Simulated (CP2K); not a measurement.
# Core excitations of carbon disulfide at the C K edge

Carbon disulfide (CS₂) as a free molecule: its C 1s excitations, computed by linear-response time-dependent DFT in CP2K (PBE with 45 % exact exchange, aug-cc-pVTZ basis) at a relaxed geometry; the core level is corrected by the GW2X method. Each line is drawn as a Gaussian of 0.4 eV full width. The dashed line marks the ionisation threshold.

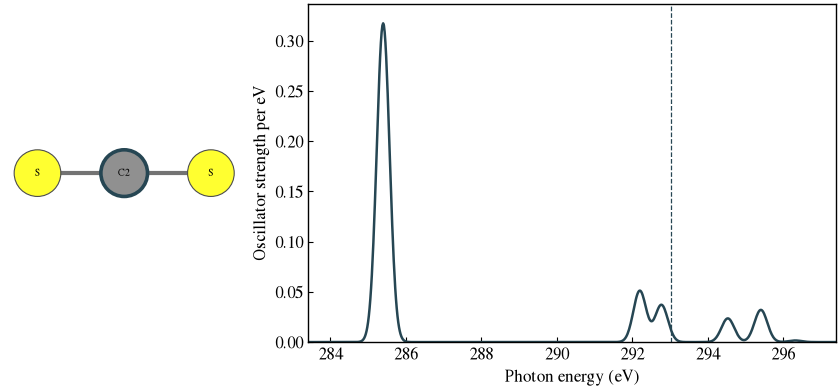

The first maximum lies at 285.4 eV, 7.6 eV below the threshold at 293.0 eV. C 1s lines computed in this way lie anywhere from about right to 2.5 eV too high, depending on the molecule; vibrations are left out. Above the threshold the continuum is cut into single lines by the finite basis, so their positions mean little.

Measured cost: 17 s on 2 threads of Arm Neoverse V2, shared host (CP2K, core-level spectrum, PBEh(45%), all-electron, CS2, 3 atoms, basis aug-cc-pVTZ).
